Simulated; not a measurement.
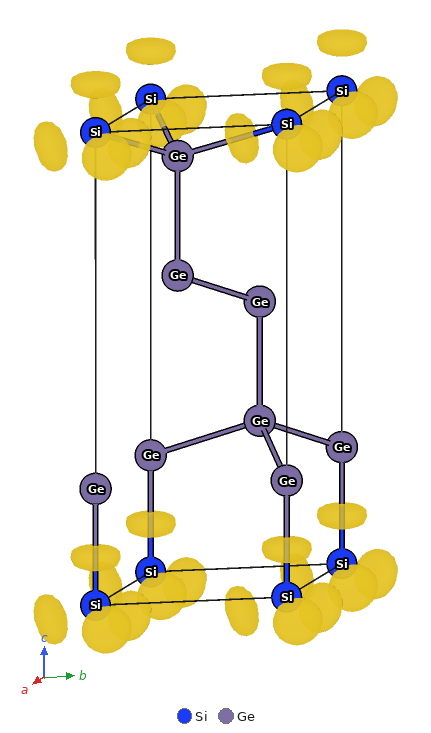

*SiGe$_{5}$. Isosurface of the ELF at 0.85 (yellow), seen slightly off an axis. Core shells and regions of very low density are left out. Sticks mark near contacts.*

Space group P3m1; started from the ordered alloy on diamond lattice prototype, which need not be the ambient phase.

All numbers below come from an electronic-structure code, DFT, r2SCAN, plane waves, PAW.

```cif
data_structure
_symmetry_space_group_name_H-M 'P 1'
_symmetry_Int_Tables_number 1
_cell_length_a 3.9844
_cell_length_b 3.9844
_cell_length_c 9.7298
_cell_angle_alpha 90.000
_cell_angle_beta 90.000
_cell_angle_gamma 120.000
_cell_volume 133.77
loop_
_atom_site_label
_atom_site_type_symbol
_atom_site_fract_x
_atom_site_fract_y
_atom_site_fract_z
_atom_site_occupancy
Si1 Si 0.00000 0.00000 0.99991 1
Ge1 Ge 0.66667 0.33333 0.66810 1
Ge2 Ge 0.33333 0.66667 0.33155 1
Ge3 Ge 0.66667 0.33333 0.92078 1
Ge4 Ge 0.33333 0.66667 0.58333 1
Ge5 Ge 0.00000 0.00000 0.24633 1
```

> Describe the localisation domains.

The ELF exceeds this value in four regions between bonded Ge–Si atoms (shared pairs), counted in one cell of 6 atoms. Regions shared between cells count once.

Values along some short contacts:
Si–Ge (2.40 Å): the ELF peaks at about 0.95 between the atoms, as expected for a shared electron pair. Ge–Ge (2.44 Å): the ELF peaks at about 0.80 between the atoms: a shared electron pair.

Cost: the r2SCAN relaxation behind this (6 atoms in its input) took 26 s of wall time on 2 threads of AMD EPYC 7R13 (Zen 3), with a peak memory of 0.68 GiB. Command: `dft run input.yaml --threads 2 --pin off --max-ram 20275MiB --backend cpu --events-out ev --progress --plain --runs-dir out`. The host was shared, and the program was a development build.
